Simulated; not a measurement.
## LiF (001) on BaMoO3(001): work function and capacitance

Wanted: Δφ, ε and EOT of LiF (001) on BaMoO3(001).

Main program and level: unnamed code; plane-wave DFT, PBE, built-in PAW.

### Step 1. Set-up

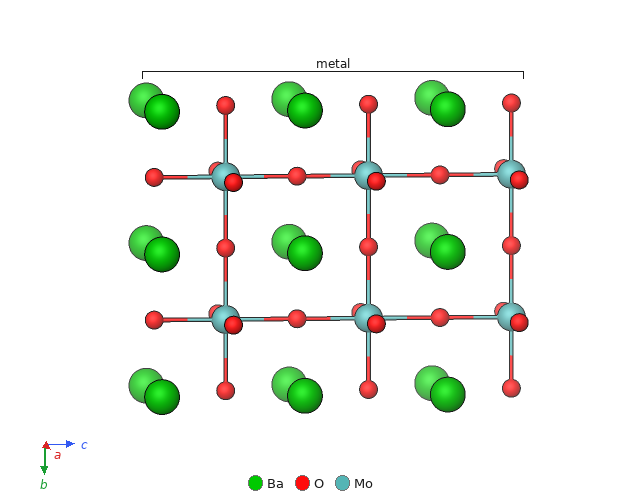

The cell as given, from the side, with the c axis across the page (barium green, oxygen red, molybdenum teal). 1×2×1 cells are drawn. Some periodic images of atoms are drawn too.

The cell holds 15 atoms: 3 Ba, 9 O and 3 Mo. Cell: a = 4.030 Å, b = 4.030 Å, c = 28.120 Å, α = 90.0°, β = 90.0°, γ = 90.0°. Vacuum lies along c.

### Step 2. The bare metal

The metal alone, strained to the film's lattice, gives the work function from which the change is counted. The dipole correction removes the false field that a one-sided slab makes across the periodic vacuum, so each face gets a flat vacuum level of its own.

File input.yaml:

```yaml
crystal:
  lattice:
    - [4.0300000026, 0.0, 0.0]
    - [0.0, 4.0300000026, 0.0]
    - [0.0, 0.0, 28.1200446525]
  atoms:
    - { symbol: Ba, position: [0.0, 0.0, 0.3200563908] }
    - { symbol: O, position: [0.5, 0.5, 0.3200563908] }
    - { symbol: Mo, position: [0.5, 0.5, 0.3920338345] }
    - { symbol: O, position: [0.0, 0.5, 0.3920338345] }
    - { symbol: O, position: [0.5, 0.0, 0.3920338345] }
    - { symbol: Ba, position: [0.0, 0.0, 0.4640112782] }
    - { symbol: O, position: [0.5, 0.5, 0.4640112782] }
    - { symbol: Mo, position: [0.5, 0.5, 0.5359887218] }
    - { symbol: O, position: [0.0, 0.5, 0.5359887218] }
    - { symbol: O, position: [0.5, 0.0, 0.5359887218] }
    - { symbol: Ba, position: [0.0, 0.0, 0.6079661655] }
    - { symbol: O, position: [0.5, 0.5, 0.6079661655] }
    - { symbol: Mo, position: [0.5, 0.5, 0.6799436092] }
    - { symbol: O, position: [0.0, 0.5, 0.6799436092] }
    - { symbol: O, position: [0.5, 0.0, 0.6799436092] }
kpoints:
  mp_grid: { grid: [8, 8, 1] }
hamiltonian:
  xc: pbe
scf:
  occupations: { method: fermi_dirac, width: 0.1 }
  convergence: { dr2_threshold: 1.0e-09 }
efield:
  axis: 3
  dipole_correction: true
  ramp_position: 0.97
  ramp_width: 0.06
relax:
  f_tol: 0.01
  max_steps: 90
  constraints: [{ sites: [0, 1, 2, 3, 4, 5, 6] }]
output:
  write_potential: true
  write_density: true
  volumetric_format: npy
```

The run is started by

```sh
$ dft run input.yaml --threads 4 --pin off --max-ram 8192MiB --backend cpu --events-out ev --progress --plain --runs-dir out
```

Numbers of over 12 decimals in the logs are rounded to 6 here.

What it wrote:

```text
Engine: dft, x86_64-unknown-linux-gnu
Pseudopotentials: kind: paw
Pseudopotential: Ba, paw, valence charge 10, recommended cutoff 420 eV (normal), Ba.paw
Pseudopotential: O, paw, valence charge 6, recommended cutoff 420 eV (normal), O.paw
Pseudopotential: Mo, paw, valence charge 14, recommended cutoff 420 eV (normal), Mo.paw
Functional definition: PBE
  parameter kappa = 0.804
  parameter beta = 0.066725
  exchange = pbe_x(kappa = kappa, mu = beta*pi^2/3)
  correlation = pbe_c(beta = beta)
Crystal: 15 atoms, lattice volume = 456.695 Å³
Basis set: ecut = 420 eV, 8981 PW (Γ), exchange–correlation on 54×54×384 points (8 copies of the dense FFT grid, shifted against one another)
Bands: 78, of which v1, the nominal top of the filled ones, is band 63 counted from 1 (62 counted from 0)
Symmetry: 8 space group operations
Space group: P4mm (ITA 99), of the structure as read, at distance tolerance 7.7e-5 Å
k-points: 15 of 64
Non-local potential: Ba, projectors of the file, l = 0: 3, l = 1: 2, l = 2: 2, l = 3: 2
Non-local potential: O, projectors of the file, l = 0: 2, l = 1: 2, l = 2: 1
Non-local potential: Mo, projectors of the file, l = 0: 3, l = 1: 2, l = 2: 2, l = 3: 1
PAW form: soft (Blöchl's): semilocal exchange-correlation on the pseudo side does not see the compensation charge
PAW one-centre angular grid: Ba, 194 points (default); XC on 64 Gauss nodes
PAW one-centre angular grid: O, 110 points (default); XC on 64 Gauss nodes
PAW one-centre angular grid: Mo, 590 points (default); XC on 64 Gauss nodes
Initial density: superposition of atomic densities (neutral atoms: chi_scale 0, normalization atom), corrected by the library's trained network
Initial wavefunctions: pseudopotential atomic-orbital guess
Functional: x = pbe(κ = 0.804, μ = 0.219515), c = pbe(β = 0.066725)
SCF iter   1: F=—  HF=-37835.023561 eV  |F-HF|=—  |Δ(HF+E_count)|=         —  Δρ=4.97e-3  dr2=3.87e-1  ethr=1.77e-3  p=-0.145 e·Å  D=-5.75e-2 V/Å  ΔV_dip=1.62 eV  dr2_dipole=2.63e-2  V_vac-E_F(+/−)=3.05/1.43 eV  ⟨swp⟩=12.8  Hψ=6397  notcnv=0  defer=1
efield: sawtooth ramp at fractional position 0.9700 (set: `efield.ramp_position`, or a place that a band, a saddle search or an elastic batch's reference lends), width 0.0600; the density the first Hamiltonian is built on has a dipole p = -0.145 e·Å; the dipole correction subtracts the counter field D = -5.75e-2 V/Å, which shifts the + side's vacuum level by +1.62 eV against the − side's; the planar-averaged density in the ramp window peaks in size at 2.3e-5 e/Å³
preconditioner: auto → LDOS  [metal: Δε(μ)=0.130 eV  Ē_g=10.939 eV  σ=0.100 eV  W_gap=0.29  n_scr=70 (ndim 8)  ℏωp=17.0 eV  f_vac=0.529  D(μ)=5.11/eV (n_scr^D=12)  β→1.0]
SCF iter   2: F=—  HF=-37835.019875 eV  |F-HF|=—  |Δ(HF+E_count)|=   3.69e-3  Δρ=3.54e-3  dr2=1.28e-1  ethr=3.07e-4  p=-0.144 e·Å  D=-5.71e-2 V/Å  ΔV_dip=1.61 eV  dr2_dipole=3.55e-3  V_vac-E_F(+/−)=3.17/1.57 eV  ⟨swp⟩=2.1  Hψ=1913  notcnv=0  defer=11
SCF iter   3: F=—  HF=-37835.010944 eV  |F-HF|=—  |Δ(HF+E_count)|=   8.93e-3  Δρ=5.53e-4  dr2=4.05e-3  ethr=1.01e-4  p=-0.133 e·Å  D=-5.26e-2 V/Å  ΔV_dip=1.48 eV  dr2_dipole=6.31e-4  V_vac-E_F(+/−)=3.07/1.60 eV  ⟨swp⟩=2.3  Hψ=1689  notcnv=0  defer=11
SCF iter   4: F=—  HF=-37835.011188 eV  |F-HF|=—  |Δ(HF+E_count)|=   2.44e-4  Δρ=2.07e-4  dr2=8.24e-4  ethr=3.22e-6  p=-0.130 e·Å  D=-5.14e-2 V/Å  ΔV_dip=1.45 eV  dr2_dipole=1.80e-4  V_vac-E_F(+/−)=3.07/1.62 eV  ⟨swp⟩=2.1  Hψ=1795  notcnv=0  defer=11
SCF iter   5: F=—  HF=-37835.011175 eV  |F-HF|=—  |Δ(HF+E_count)|=   1.25e-5  Δρ=6.17e-5  dr2=2.66e-4  ethr=6.54e-7  p=-0.128 e·Å  D=-5.07e-2 V/Å  ΔV_dip=1.42 eV  dr2_dipole=2.52e-4  V_vac-E_F(+/−)=3.07/1.64 eV  ⟨swp⟩=2.1  Hψ=1613  notcnv=0  defer=11
SCF iter   6: F=—  HF=-37835.011196 eV  |F-HF|=—  |Δ(HF+E_count)|=   2.05e-5  Δρ=5.43e-5  dr2=9.79e-5  ethr=2.11e-7  p=-0.125 e·Å  D=-4.97e-2 V/Å  ΔV_dip=1.40 eV  dr2_dipole=9.77e-5  V_vac-E_F(+/−)=3.07/1.67 eV  ⟨swp⟩=2.2  Hψ=1639  notcnv=0  defer=11
SCF iter   7: F=—  HF=-37835.013070 eV  |F-HF|=—  |Δ(HF+E_count)|=   1.87e-3  Δρ=5.26e-5  dr2=1.73e-5  ethr=7.77e-8  p=-0.123 e·Å  D=-4.88e-2 V/Å  ΔV_dip=1.37 eV  dr2_dipole=2.16e-6  V_vac-E_F(+/−)=3.07/1.70 eV  ⟨swp⟩=2.9  Hψ=2288  notcnv=0  defer=11
SCF iter   8: F=—  HF=-37835.013080 eV  |F-HF|=—  |Δ(HF+E_count)|=   1.02e-5  Δρ=1.20e-5  dr2=1.05e-6  ethr=1.37e-8  p=-0.123 e·Å  D=-4.86e-2 V/Å  ΔV_dip=1.37 eV  dr2_dipole=7.66e-11  V_vac-E_F(+/−)=3.07/1.70 eV  ⟨swp⟩=2.2  Hψ=1966  notcnv=0  defer=11
SCF iter   9: F=—  HF=-37835.013700 eV  |F-HF|=—  |Δ(HF+E_count)|=   6.20e-4  Δρ=7.15e-6  dr2=7.09e-7  ethr=8.31e-10  p=-0.122 e·Å  D=-4.85e-2 V/Å  ΔV_dip=1.36 eV  dr2_dipole=2.13e-7  V_vac-E_F(+/−)=3.07/1.71 eV  ⟨swp⟩=2.6  Hψ=2120  notcnv=0  defer=9
SCF iter  10: F=—  HF=-37835.013701 eV  |F-HF|=—  |Δ(HF+E_count)|=   3.48e-7  Δρ=2.32e-6  dr2=1.57e-7  ethr=5.63e-10  p=-0.122 e·Å  D=-4.85e-2 V/Å  ΔV_dip=1.36 eV  dr2_dipole=9.81e-9  V_vac-E_F(+/−)=3.07/1.71 eV  ⟨swp⟩=2.5  Hψ=1650  notcnv=0  defer=9
SCF iter  11: F=—  HF=-37835.013701 eV  |F-HF|=—  |Δ(HF+E_count)|=   2.02e-7  Δρ=2.18e-6  dr2=3.88e-8  ethr=1.25e-10  p=-0.122 e·Å  D=-4.84e-2 V/Å  ΔV_dip=1.36 eV  dr2_dipole=2.81e-10  V_vac-E_F(+/−)=3.07/1.71 eV  ⟨swp⟩=3.0  Hψ=2012  notcnv=0  defer=8
SCF iter  12: F=-37835.013701 eV  HF=-37835.013701 eV  |F-HF|=6.69e-10  |Δ(HF+E_count)|=   8.51e-9  Δρ=3.06e-7  dr2=6.48e-10  ethr=1.00e-12  p=-0.122 e·Å  D=-4.84e-2 V/Å  ΔV_dip=1.36 eV  dr2_dipole=8.03e-11  V_vac-E_F(+/−)=3.07/1.71 eV  ⟨swp⟩=7.5  Hψ=8905  notcnv=0
WARN: efield: at this solve's end the planar-averaged density reaches 2.81e-5 e/Å³ inside the ramp window [0.9344, 0.0656] (bound 1e-5 e/Å³); the window's nearer edge stands 7.16 Å from this solve's nearest atom along the axis. Its work functions, free energy, forces, stress, dipole, levels and responses can be off, and this figure does not tell by how much. A short vacuum, a low `basis.ecutwfc` or `basis.ecutrho_ratio` and negative occupations (`scf.occupations.method`) can put density there. See the manual's quickstart, § The vacuum guard
SCF 1 converged in 12 iterations: F = -37835.013701 eV  dr2 = 6.48e-10
  greatest PAW one-centre occupation: 0.998 electrons in one spin orbital (limit 2), on the Mo atom at site 2 (counted from 0), in its partial waves of l = 0
relax step   1: F+E_penalty+E_count = -37835.01370081 eV  Δ(F+E_penalty+E_count) = +0.000e0 eV  max|allowed force component| = 2.232e0 eV/Å  Δτ_max = 0.0000 Å  (12 SCF iters, accepted)
Initial density: handed on by an earlier stage of this run
[...]
efield: sawtooth ramp at fractional position 0.9700 (set: `efield.ramp_position`, or a place that a band, a saddle search or an elastic batch's reference lends), width 0.0600; the density the first Hamiltonian is built on has a dipole p = -0.145 e·Å; the dipole correction subtracts the counter field D = -5.73e-2 V/Å, which shifts the + side's vacuum level by +1.61 eV against the − side's; the planar-averaged density in the ramp window peaks in size at 2.8e-5 e/Å³
preconditioner: auto → LDOS  [metal: Δε(μ)=0.071 eV  Ē_g=11.048 eV  σ=0.100 eV  W_gap=0.18  n_scr=70 (ndim 8)  ℏωp=17.0 eV  f_vac=0.531  D(μ)=4.90/eV (n_scr^D=12)  β→1.0]
SCF iter   2: F=—  HF=-37835.136260 eV  |F-HF|=—  |Δ(HF+E_count)|=   1.38e-5  Δρ=1.11e-4  dr2=2.16e-4  ethr=1.13e-7  p=-0.145 e·Å  D=-5.76e-2 V/Å  ΔV_dip=1.62 eV  dr2_dipole=7.95e-5  V_vac-E_F(+/−)=3.32/1.70 eV  ⟨swp⟩=2.0  Hψ=2087  notcnv=0  defer=12
SCF iter   3: F=—  HF=-37835.136245 eV  |F-HF|=—  |Δ(HF+E_count)|=   1.45e-5  Δρ=1.77e-5  dr2=1.04e-6  ethr=1.13e-7  p=-0.145 e·Å  D=-5.75e-2 V/Å  ΔV_dip=1.62 eV  dr2_dipole=1.38e-10  V_vac-E_F(+/−)=3.31/1.70 eV  ⟨swp⟩=2.0  Hψ=1522  notcnv=0  defer=12
SCF iter   4: F=—  HF=-37835.138646 eV  |F-HF|=—  |Δ(HF+E_count)|=   2.40e-3  Δρ=2.12e-5  dr2=2.81e-6  ethr=8.29e-10  p=-0.145 e·Å  D=-5.75e-2 V/Å  ΔV_dip=1.62 eV  dr2_dipole=6.17e-7  V_vac-E_F(+/−)=3.31/1.70 eV  ⟨swp⟩=3.0  Hψ=2928  notcnv=0  defer=12
SCF iter   5: F=—  HF=-37835.138646 eV  |F-HF|=—  |Δ(HF+E_count)|=   4.23e-8  Δρ=6.32e-6  dr2=1.70e-7  ethr=8.29e-10  p=-0.145 e·Å  D=-5.75e-2 V/Å  ΔV_dip=1.62 eV  dr2_dipole=4.98e-8  V_vac-E_F(+/−)=3.31/1.70 eV  ⟨swp⟩=2.1  Hψ=1826  notcnv=0  defer=12
SCF iter   6: F=—  HF=-37835.138646 eV  |F-HF|=—  |Δ(HF+E_count)|=   4.96e-8  Δρ=3.00e-6  dr2=3.98e-8  ethr=1.35e-10  p=-0.145 e·Å  D=-5.75e-2 V/Å  ΔV_dip=1.62 eV  dr2_dipole=2.80e-9  V_vac-E_F(+/−)=3.31/1.70 eV  ⟨swp⟩=2.0  Hψ=2073  notcnv=0  defer=12
SCF iter   7: F=—  HF=-37835.138646 eV  |F-HF|=—  |Δ(HF+E_count)|=   9.84e-9  Δρ=7.81e-7  dr2=2.27e-9  ethr=3.16e-11  p=-0.145 e·Å  D=-5.75e-2 V/Å  ΔV_dip=1.62 eV  dr2_dipole=3.93e-10  V_vac-E_F(+/−)=3.31/1.70 eV  ⟨swp⟩=2.0  Hψ=2087  notcnv=0  defer=12
SCF iter   8: F=-37835.138646 eV  HF=-37835.138646 eV  |F-HF|=1.11e-9  |Δ(HF+E_count)|=  3.49e-10  Δρ=1.24e-7  dr2=6.93e-10  ethr=1.00e-12  p=-0.145 e·Å  D=-5.75e-2 V/Å  ΔV_dip=1.62 eV  dr2_dipole=7.06e-10  V_vac-E_F(+/−)=3.31/1.70 eV  ⟨swp⟩=8.2  Hψ=7893  notcnv=0
WARN: efield: at this solve's end the planar-averaged density reaches 2.83e-5 e/Å³ inside the ramp window [0.9344, 0.0656] (bound 1e-5 e/Å³); the window's nearer edge stands 7.14 Å from this solve's nearest atom along the axis. Its work functions, free energy, forces, stress, dipole, levels and responses can be off, and this figure does not tell by how much. A short vacuum, a low `basis.ecutwfc` or `basis.ecutrho_ratio` and negative occupations (`scf.occupations.method`) can put density there. See the manual's quickstart, § The vacuum guard
SCF 5 converged in 8 iterations: F = -37835.138646 eV  dr2 = 6.93e-10
relax step   5: F+E_penalty+E_count = -37835.13864578 eV  Δ(F+E_penalty+E_count) = -1.069e-4 eV  max|allowed force component| = 5.454e-3 eV/Å  Δτ_max = 0.0022 Å  (8 SCF iters, accepted)
NSCF: frozen V_eff on 15 k-points
the band table was solved once a step of the walk had ended and its energy, with any forces and stress, was formed, with the checks that follow a solve (6025 applications of the Hamiltonian). They found nothing against the state; the energy, forces and stress were not computed again (output.eigenvalues in the input reference)
WARN: The output density's exchange-correlation potential varies sharply where the density is thin. Do not read a vacuum level from v_tot or v_xc, or from such a field of the output density. On a cell that repeats whose density bears no net charge and no dipole along the vacuum's axis use v_es (v_loc + v_h of the components); under efield.dipole_correction with no amplitude use v_es + v_field, which holds any externa [...]
SCF converged after 8 iterations
Free energy (F): -37835.138646 eV
Harris-Foulkes:  -37835.138646 eV  (|F-HF|=1.11e-9)
Internal energy: -37834.960603 eV  (E = F + TS)
E sigma→0 (E₀):  -37835.049624 eV
Entropy (-TS):   -0.178043 eV (-11.870 meV/atom)
Fermi energy:    4.813353 eV
Dipole field:    D = -0.057495 V/Å  (p = -0.145110 e·Å, saw-weighted, corrected)
Work function:   Φ+ = 3.3141 eV   Φ− = 1.6971 eV
Levels:          The Fermi level and band energies are counted from a zero that moves with the ramp; work functions are not
Vacuum region:   at the solve's end the planar-averaged density reaches 2.83e-5 e/Å³ inside the ramp window [0.9344, 0.0656] (bound 1e-5 e/Å³)
--- Per-component energies (eV) ---
  E_band       = -1472.026671
  E_kinetic    = 3402.976189
  E_local      = -143217.003326  (includes V_loc(G=0)·N_el)
  E_nonlocal   = 1028.201816
  E_hartree    = 70055.678068
  E_xc         = -1720.743651
  E_vxc        = -1944.013405  (∫ρ·V_xc dr)
  E_paw        = -26700.403990  (= ΣΔE_a)
  E_vpaw       = -855.303307  (= ΣTr[D̂ρ^β])
  E_aug_tail   = 0.022084  (compensation charges beyond the density's cutoff)
  E_efield     = 0.004172  (sawtooth field / dipole correction)
  E_vefield    = 1.727539  (∫n·V_field dr)
  E_ewald      = 59316.308037
  E_smearing   = -0.178043  (= −TS)
  E_closure    = 0.000000  (closes the sum)
  Σ components = -37835.138646   (vs F -37835.138646, Δ=0.00e0)
--- Forces (eV/Å), atoms counted from 1 ---
  atom   1  Ba    -0.00000000     0.00000000     0.28945107
  atom   2  O     -0.00000000     0.00000000    -0.14687758
  atom   3  Mo     0.00000000     0.00000000    -0.28872764
  atom   4  O     -0.00000000     0.00000000    -0.19712007
  atom   5  O      0.00000000     0.00000000    -0.19712007
  atom   6  Ba    -0.00000000     0.00000000     0.13412007
  atom   7  O     -0.00000000     0.00000000     0.40258265
  atom   8  Mo     0.00000000     0.00000000    -0.00545410
  atom   9  O     -0.00000000     0.00000000     0.00526488
  atom  10  O      0.00000000     0.00000000     0.00526488
  atom  11  Ba     0.00000000     0.00000000     0.00313155
  atom  12  O      0.00000000     0.00000000    -0.00098785
  atom  13  Mo    -0.00000000     0.00000000     0.00295979
  atom  14  O      0.00000000     0.00000000    -0.00320526
  atom  15  O      0.00000000     0.00000000    -0.00320526
  max |Σ_I F_I| component: 7.70e-5 eV/Å
--- Band table (eV; the first three rows and the last of 15) ---
  k-point 0: bands = [... 59 lower, 1.5028, 2.9807, 3.0760, 3.3393, 3.3393, 3.4085, 4.3201, 4.3201, ... 11 higher]
  k-point 1: bands = [... 59 lower, 1.4293, 3.3290, 3.4405, 3.5125, 3.6505, 3.8695, 4.3322, 4.4216, ... 11 higher]
  k-point 2: bands = [... 59 lower, 1.4871, 3.3770, 4.2951, 4.3120, 4.4082, 4.4448, 4.7416, 4.8533, ... 11 higher]
  k-point 14: bands = [... 59 lower, 2.2519, 5.6241, 5.6241, 5.9973, 5.9973, 6.1718, 6.2493, 6.3368, ... 11 higher]
--- Relaxed structure (5 steps of the walk, 5 accepted, 0 SCFs on fresh bases) ---
  F+E_penalty+E_count = -37835.13864578 eV   max|allowed force component| = 5.454e-3 eV/Å
  atoms:
    - { symbol: Ba, position: [0.0, 0.0, 0.320056] }
    - { symbol: O, position: [0.5, 0.5, 0.320056] }
    - { symbol: Mo, position: [0.5, 0.5, 0.392034] }
    - { symbol: O, position: [0.0, 0.5, 0.392034] }
    - { symbol: O, position: [0.5, 0.0, 0.392034] }
    - { symbol: Ba, position: [0.0, 0.0, 0.464011] }
    - { symbol: O, position: [0.5, 0.5, 0.464011] }
    - { symbol: Mo, position: [0.5, 0.5, 0.535168] }
    - { symbol: O, position: [0, 0.5, 0.535719] }
    - { symbol: O, position: [0.5, 0.0, 0.535719] }
    - { symbol: Ba, position: [0, 0.0, 0.610937] }
    - { symbol: O, position: [0.5, 0.5, 0.607660] }
    - { symbol: Mo, position: [0.5, 0.5, 0.677307] }
    - { symbol: O, position: [0, 0.5, 0.680565] }
    - { symbol: O, position: [0.5, 0.0, 0.680565] }
```

It took 2.8 min on 4 threads of Intel Xeon at 2.50GHz (Skylake/Cascade Lake), shared host; peak memory 1.3 GiB; 8.2 min of CPU time.

This run has no spin polarisation, although Mo can carry a moment.

The steps of the relaxation:

| step | energy less that of the first step (eV) | largest force component (eV/Å) |
| --- | --- | --- |
| 1 | 0.0000 | 2.2318 |
| 2 | -0.0644 | 0.7532 |
| 3 | -0.1241 | 0.1356 |
| 4 | -0.1248 | 0.0659 |
| 5 | -0.1249 | 0.0055 |

The run keeps the 8 symmetry operations that it works with, so distortions that break them were not tested.

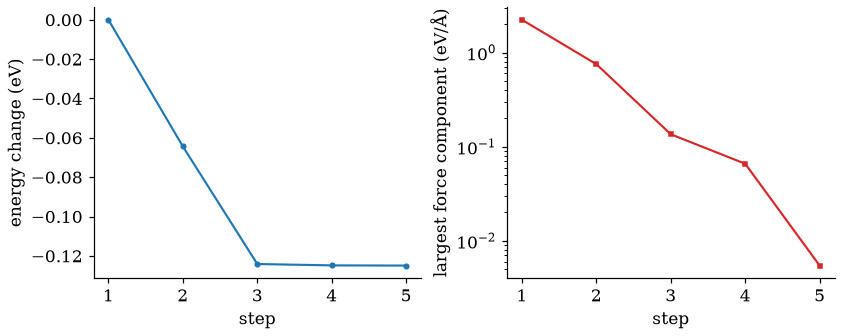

Energy and largest force along the relaxation.

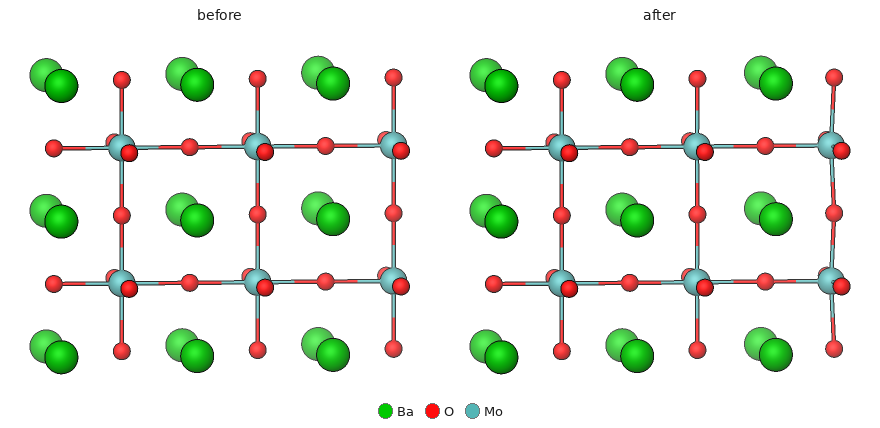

Before and after, at one scale.

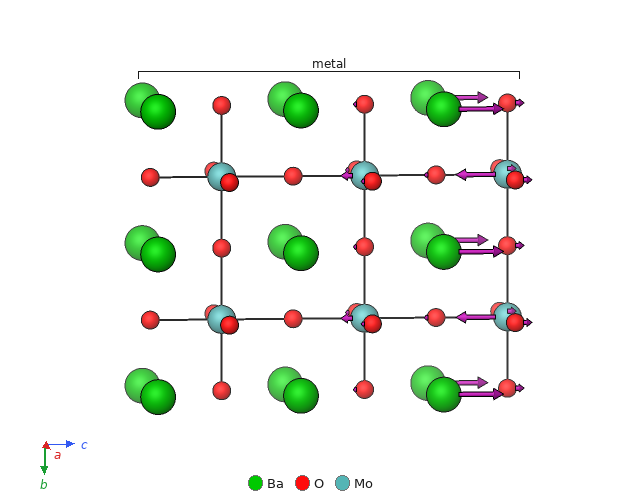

Displacements in the relaxation, exaggerated; the longest in the cell stands for 0.08 Å. 1×2×1 cells are drawn. Some periodic images of atoms are drawn too.

The atoms that moved most (Å):

| atom | dx | dy | dz | length |
| --- | --- | --- | --- | --- |
| Ba11 | 0.000 | 0.000 | 0.084 | 0.084 |
| Mo13 | 0.000 | 0.000 | -0.074 | 0.074 |
| Mo8 | 0.000 | 0.000 | -0.023 | 0.023 |
| O14 | 0.000 | 0.000 | 0.017 | 0.017 |
| O15 | 0.000 | 0.000 | 0.017 | 0.017 |
| O12 | 0.000 | 0.000 | -0.009 | 0.009 |
| O10 | 0.000 | 0.000 | -0.008 | 0.008 |
| O9 | 0.000 | 0.000 | -0.008 | 0.008 |

The relaxed structure:

```cif
data_structure
_symmetry_space_group_name_H-M 'P 1'
_symmetry_Int_Tables_number 1
_cell_length_a 4.0300
_cell_length_b 4.0300
_cell_length_c 28.1200
_cell_angle_alpha 90.000
_cell_angle_beta 90.000
_cell_angle_gamma 90.000
_cell_volume 456.69
loop_
_atom_site_label
_atom_site_type_symbol
_atom_site_fract_x
_atom_site_fract_y
_atom_site_fract_z
_atom_site_occupancy
Ba1 Ba 0.00000 0.00000 0.32006 1
O2 O 0.50000 0.50000 0.32006 1
Mo3 Mo 0.50000 0.50000 0.39203 1
O4 O 0.00000 0.50000 0.39203 1
O5 O 0.50000 0.00000 0.39203 1
Ba6 Ba 0.00000 0.00000 0.46401 1
O7 O 0.50000 0.50000 0.46401 1
Mo8 Mo 0.50000 0.50000 0.53517 1
O9 O 0.00000 0.50000 0.53572 1
O10 O 0.50000 0.00000 0.53572 1
Ba11 Ba 0.00000 0.00000 0.61094 1
O12 O 0.50000 0.50000 0.60766 1
Mo13 Mo 0.50000 0.50000 0.67731 1
O14 O 0.00000 0.50000 0.68057 1
O15 O 0.50000 0.00000 0.68057 1
```

Numbers from this step:

```yaml
energy_at_zero_smearing: -37835.0496 eV
work_function_upper_face: 3.314 eV
work_function_lower_face: 1.697 eV
dipole_along_the_normal: -0.1451 e·Å
step_between_the_vacuum_levels: 1.617 eV
```

[end of part 1 of 6]

[Logs are printed without paths, hosts, clocks, repeated set-up lines and the standing remarks that a program may print on its own settings, such as how far it seeks lower states.]

[Hosts, paths, dates, database ids (printed as entryN), source tags and the programs' standing remarks are cut or masked in the printed files.]

[Maps of the electrostatic potential energy from the program leave out the sawtooth potential of an applied field or a dipole correction, so their vacuum need not be flat; planar profiles and work functions include it.]
